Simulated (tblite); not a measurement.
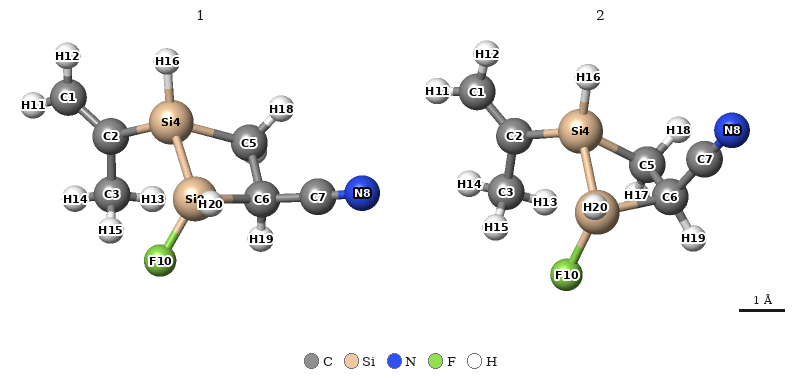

Two geometries of C₆H₁₀FNSi₂, drawn at one scale. One is the start of a relaxation, the other its converged end. The picture is a ball-and-stick view, seen at a tilt.

Theory: tblite 0.8.0, GFN2-xTB geometry optimisation, gas phase. 

Which one is relaxed?

Structure 1 is the relaxed one. The energy falls by 98.1 kJ/mol in 163 geometry steps. The largest move after the best rigid fit is that of N8, 1.68 Å. Largest moves by element: N 1.68 Å, H 1.07 Å, C 0.98 Å, F 0.83 Å, Si 0.48 Å. Near-neighbour distances that change, for instance: Si4–Si9 2.216 → 2.329 Å, C6–Si9 1.850 → 1.953 Å, Si4–C5 1.856 → 1.936 Å, C5–C6 1.487 → 1.556 Å. Bond angles that change, for instance: Si4–Si9–H20 116.8° → 135.4°, F10–Si9–H20 114.4° → 100.8°, C2–Si4–H16 116.1° → 109.5°. Groups turn about C5–C6 by about 45°, Si4–C5 by about 35°, C6–Si9 by about 30°.

Timing: the GFN2-xTB geometry optimisation behind this (20 atoms in its input) took 3 s of wall time on one thread of Arm Neoverse N1, with a peak memory of 0.18 GiB. The host was shared, so the time is rough.
